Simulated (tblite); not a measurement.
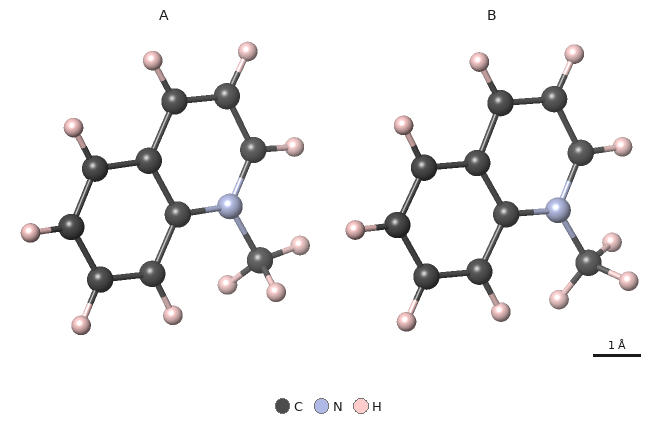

Two geometries of C₁₀H₁₀N (charge +1), drawn at one scale. One is the start of a relaxation, the other its converged end. The picture is a ball-and-stick view, seen at a tilt.

All numbers below come from GFN2-xTB geometry optimisation, gas phase (tblite). 

> Which one is relaxed?

Structure A is the relaxed one. The atom that moves furthest after the best rigid fit is an H atom (0.60 Å). By element the largest moves are H 0.60 Å, C 0.09 Å, N 0.09 Å. Some distances before and after: C–H 1.136 → 1.088 Å, C–C 1.382 → 1.427 Å, C–N 1.342 → 1.372 Å, C–C 1.376 → 1.405 Å. Among the angles between lasting bonds that change: N–C–H 117.6° → 110.4°, H–C–H 102.1° → 108.5°, N–C–H 103.9° → 110.0°. Groups turn about C–N by about 30°. After 81 geometry steps the energy has fallen by 0.473 eV. Cost: 0.55 s on 2 threads of Intel(R) Xeon(R) Platinum 8488C, on a shared host.
